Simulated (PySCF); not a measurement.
# NH₃···NH₃···NH₃···H₂S (SMILES N.N.N.S): what the fields show

Input file:

```
{"job": {"kind": "inter", "xc": "wB97M-D3(BJ)", "basis": "def2-SVPD", "pairs": false}, "charge": 0, "multiplicity": 1, "parts": [{"atoms": "0-3", "charge": 0, "multiplicity": 1}, {"atoms": "4-7", "charge": 0, "multiplicity": 1}, {"atoms": "8-11", "charge": 0, "multiplicity": 1}, {"atoms": "12-14", "charge": 0, "multiplicity": 1}]}
N     -0.592003    -0.109215     0.754444
H     -0.701494    -0.695919    -0.077133
H     -1.228308    -0.473670     1.458492
H      0.349330    -0.267936     1.104000
N     -0.475785     1.251371    -3.298574
H      0.479587     1.440587    -3.587928
H     -0.679664     1.820902    -2.462000
H     -1.084294     1.557060    -4.052345
N     -1.088239     2.600856    -0.647486
H     -0.486323     3.333051    -0.281354
H     -0.940445     1.760974    -0.071110
H     -2.044996     2.908210    -0.496305
S     -0.969048    -1.781558    -2.375807
H     -2.311171    -1.653648    -2.414038
H     -0.751816    -0.466399    -2.827278
```

Command:

```sh
OMP_NUM_THREADS=1 python cluster_run.py task.json out
```

Geometry: PBE0-D3(BJ)/def2-SVPD.

The calculation used wB97M-D3(BJ)/def2-SVPD, SCF density, gas phase (PySCF 2.14.0).

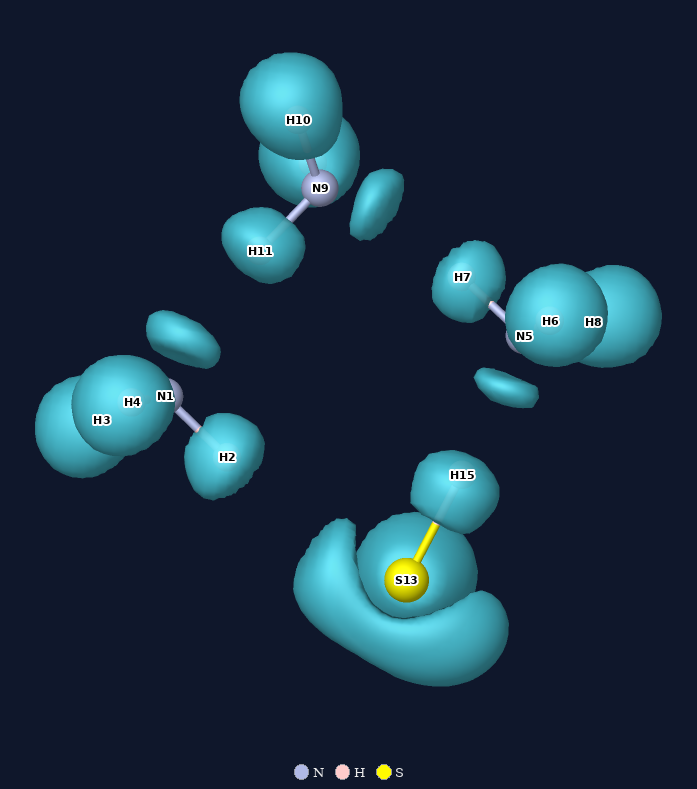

Figure 1. Isosurface of the electron localisation function at 0.9 (cyan), seen across its widest extent. Core shells and regions of very low density are left out.

**What do the ELF domains correspond to?**

The ELF exceeds this value in eleven regions around hydrogen nuclei, three lobes on N, pointing away from the bonds (lone pairs) and one region wrapped around S (its lone pairs, merged into a ring or cap).


N5···H15 (1.80 Å): the ELF dips to about 0.25 between them. N–H (1.02 Å): the ELF climbs to about 1 towards the hydrogen, as it does in any bond to H: an ordinary covalent bond to hydrogen.

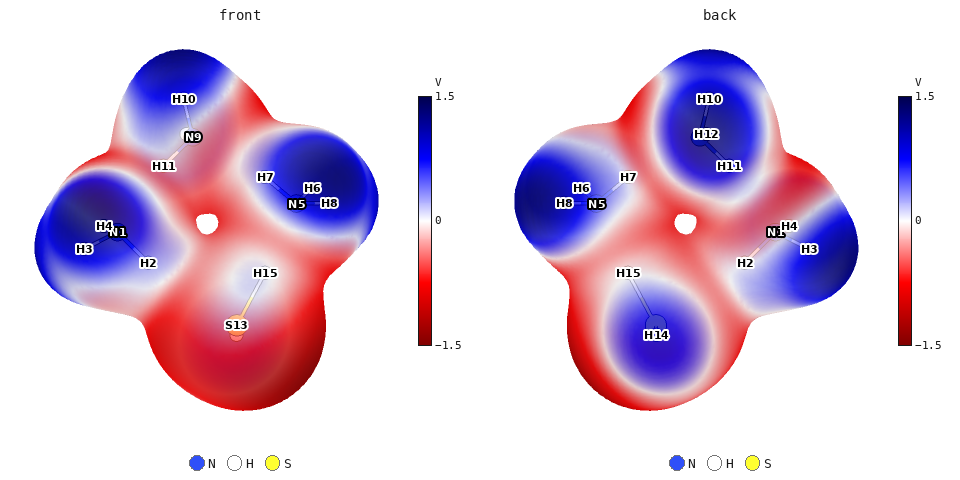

Figure 2. The electrostatic potential painted on the density surface at 0.002 e/bohr³, seen from the front and from behind; red is negative and blue positive.

**Which sites attract a positive test charge, and which a negative one?**

A positive charge is drawn to the negative regions and a negative charge to the positive ones. The most negative region (about −1.4 V) lies over S13, the most positive (about +1.4 V) over the H atoms.

**What dipole moment does the calculation give?**

Its dipole moment is 2.77 D.

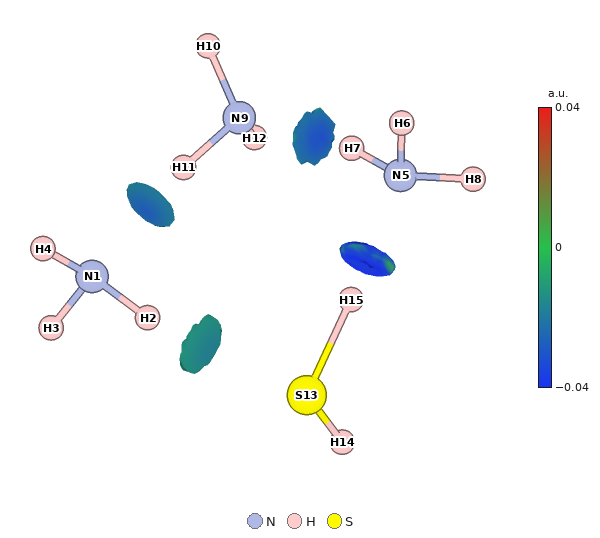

Figure 3. Non-covalent interaction (NCI) plot: the surface where the reduced density gradient is 0.5, for densities under 0.05 a.u., coloured by sign(λ₂)ρ; seen at a tilt.

**Which non-covalent interactions does the plot reveal?**

H2···S13 (2.6 Å): a hydrogen bond (blue, attractive); H11···N1 (2.1 Å): a hydrogen bond (blue, attractive); H7···N9 (2.0 Å): a hydrogen bond (blue, attractive); H15···N5 (1.8 Å): an attractive contact (blue).

Time and hardware: the PySCF run behind this (15 atoms in its input) took 76 s of wall time on one thread of Arm Neoverse V1, with a peak memory of 0.61 GiB. The host was shared, so the time is rough.
